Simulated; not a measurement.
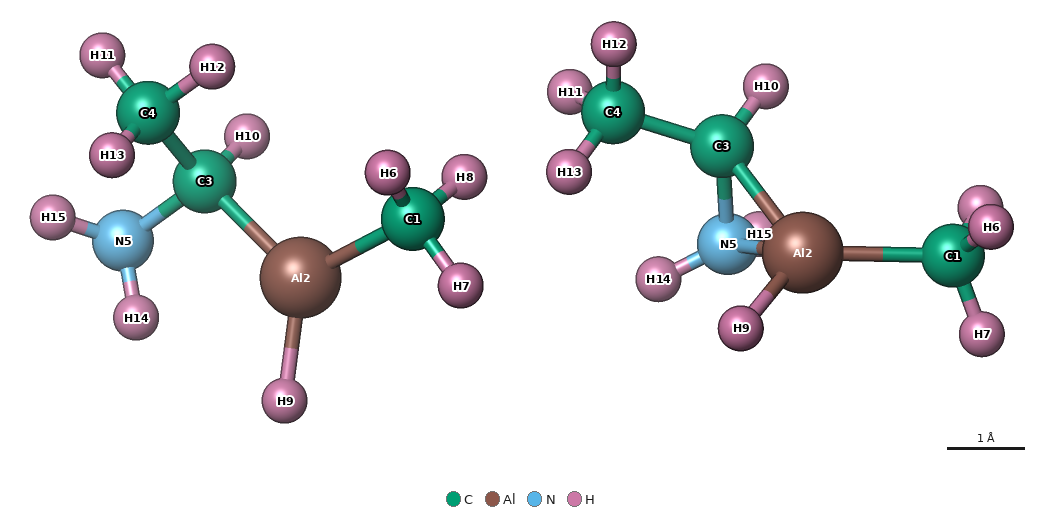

Two geometries of C$_{3}$H$_{10}$AlN, drawn at one scale. One is the start of a relaxation, the other its converged end. Style: ball-and-stick. Shown at a tilt.

All numbers below come from RKS B3LYP-D4/def2-SVP. Set-up: no spin polarisation; force threshold 0.015 eV/Å; at most 40 steps.

Which of the two is the end point?

Answer. The right one is the relaxed one. The run was meant to prepare an end point of a later path (inversion) calculation, from a guessed geometry; whether the relaxed structure still is that end point isn't judged here. Over 28 accepted moves (31 points after the start) the energy falls by 1.337 eV. The largest force component goes from 5.8 to 0.0078 eV/Å. The line search rejected the trial steps at points 6, 11, 24 of the run, counted from 0. The largest move after the best rigid fit is that of H15, 2.56 Å. Largest moves by element: H 2.56 Å, N 1.22 Å, C 0.82 Å, Al 0.78 Å. Near-neighbour distances that change, for instance: Al2–N5 2.874 → 2.035 Å, C4–H13 1.021 → 1.104 Å, C4–H12 1.166 → 1.102 Å, C1–H6 1.045 → 1.105 Å. Among the angles between lasting bonds that change: Al2–C3–N5 109.9° → 69.6°, Al2–C3–C4 110.0° → 128.3°, H11–C4–H13 116.4° → 107.7°. Among other motions, torsion angles change about C3–N5 by about 110°, C1–Al2 by about 45°. Cost: 64 s on 2 threads of Intel(R) Xeon(R) 6975P-C (Granite Rapids), with other jobs on the host, peak memory 0.33 GiB.
